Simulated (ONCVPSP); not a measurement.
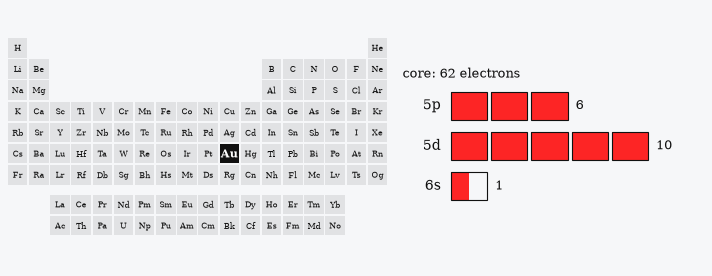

*Left, the place of gold in the periodic table; right, the valence shells of the reference configuration: a box for each of the 2l + 1 orbitals, shaded by the share of the shell that is filled, with the electron count at the right.*

**Pseudopotential generation for Au**

System: gold (Au, Z = 79), core [Kr] 4d10 4f14 5s2, reference valence 5p6 5d10 6s1, valence charge 17.
Method: ONCV potential, PW91, scalar-relativistic, made with ONCVPSP 4.0.1.

Input:
```
# ATOM AND REFERENCE CONFIGURATION
# atsym  z   nc   nv     iexc    psfile
  Au 79.00   11    3  -109134      upf
#
#   n    l    f
    1    0    2.00
    2    0    2.00
    2    1    6.00
    3    0    2.00
    3    1    6.00
    3    2   10.00
    4    0    2.00
    4    1    6.00
    4    2   10.00
    4    3   14.00
    5    0    2.00
    5    1    6.00
    5    2   10.00
    6    0    1.00
#
# PSEUDOPOTENTIAL AND OPTIMIZATION
# lmax
    2
#
#   l,   rc,      ep,       ncon, nbas, qcut
    0    2.10    0.00    4    9    3.10
    1    1.20    0.00    4    9    7.90
    2    2.30    0.00    3    8    5.40
#
# LOCAL POTENTIAL
# lloc, lpopt,  rc(5),   dvloc0
    4    5    1.20    0.00
#
# VANDERBILT-KLEINMAN-BYLANDER PROJECTORs
# l, nproj, debl
    0    2    3.10
    1    2    2.50
    2    3    1.90
#
# MODEL CORE CHARGE
# icmod, fcfact, rcfact
    2    0.60    1.05
#
# LOG DERIVATIVE ANALYSIS
# epsh1, epsh2, depsh
   -4.00    5.00    0.02
#
# OUTPUT GRID
# rlmax, drl
    6.00    0.01
#
# TEST CONFIGURATIONS
# ncnf
    4
# nvcnf
#   n    l    f
    3
    5    1    6.00
    5    2   10.00
    6    0    0.00
#
    3
    5    1    6.00
    5    2    9.00
    6    0    0.00
#
    3
    5    1    6.00
    5    2    8.00
    6    0    0.00
#
    3
    5    1    5.00
    5    2   10.00
    6    0    1.00
#
```

Command:
```bash
oncvpsp.x < Au.dat > Au.out
```

Log (extracts):
```
ONCVPSP  (Optimized Norm-Conservinng Vanderbilt PSeudopotential)
scalar-relativistic version 4.0.1

#   n    l    f        energy (Ha)
    1    0    2.00    -2.9691656E+03
    2    0    2.00    -5.2387138E+02
    2    1    6.00    -4.5283115E+02
    3    0    2.00    -1.2364648E+02
    3    1    6.00    -1.0304604E+02
    3    2   10.00    -8.1057777E+01
    4    0    2.00    -2.6836366E+01
    4    1    6.00    -2.0082718E+01
    4    2   10.00    -1.1980000E+01
    4    3   14.00    -2.9853603E+00
    5    0    2.00    -3.9867115E+00
    5    1    6.00    -2.1998641E+00
    5    2   10.00    -2.5498302E-01
    6    0    1.00    -2.1443074E-01

Reference configufation results
  iterations    28
  all-electron total energy (Ha)   -1.90136683D+04

Begin loop to  construct optimized pseudo wave functions
and semi-local pseudopoentials for all angular momenta

   Wellstate for l =  0  n =  8
     eigenvalue =   2.8856
     asymptotic potential =   3.3856
     half-point radius =  3.6795

Calculating optimized projector #   1

 for l=   0

    Fraction of norm inside rc  0.253540
    Optimizing pswf for qcut=   3.09 a_B^-1,  ecut=   4.79 Ha
    Residual kinetic energy error=  7.27D-04 Ha
 ERROR pspot:  first pseudo wave function has node,          program will stop
 ERROR pspot: try changing psp parameters for this l
```

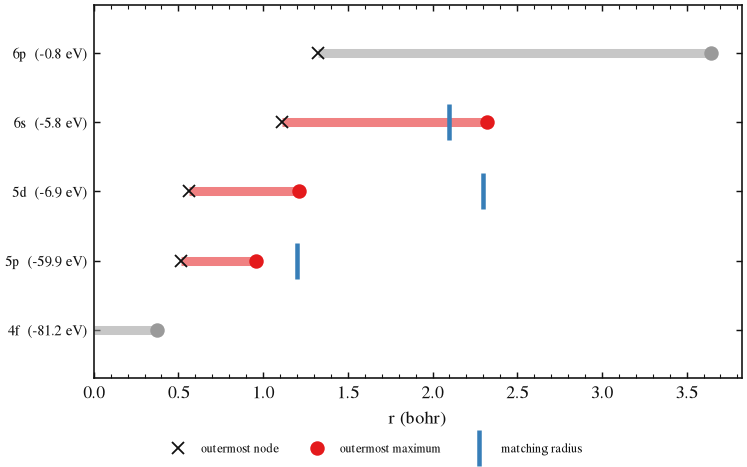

*Outer shells of the all-electron reference atom: each bar runs from the outermost node (or the nucleus) to the outermost maximum of u(r); the tick is the radius chosen for the pseudo-wave. Shells without a tick have no pseudo-wave of their own. Levels, nodes and maxima are from ld1.x, scalar-relativistic.*

- Radii against the shells: 5p: 1.20 bohr, outside the maximum; 5d: 2.30 bohr, outside the maximum; 6s: 2.10 bohr, between node and maximum.

Outcome:

- outcome: ended with an error
- hardware: 1 CPU thread, shared host

Diagnosis:

The generator stopped with the message “ERROR pspot: first pseudo wave function has node, program will stop”. In words: the optimised pseudo-wave of the first projector has a node, so the radial equation cannot be inverted for a potential. It was at work on the s channel when it stopped.

The ONCVPSP run behind this lasted 0.42 s of wall time on one thread (processor not recorded).
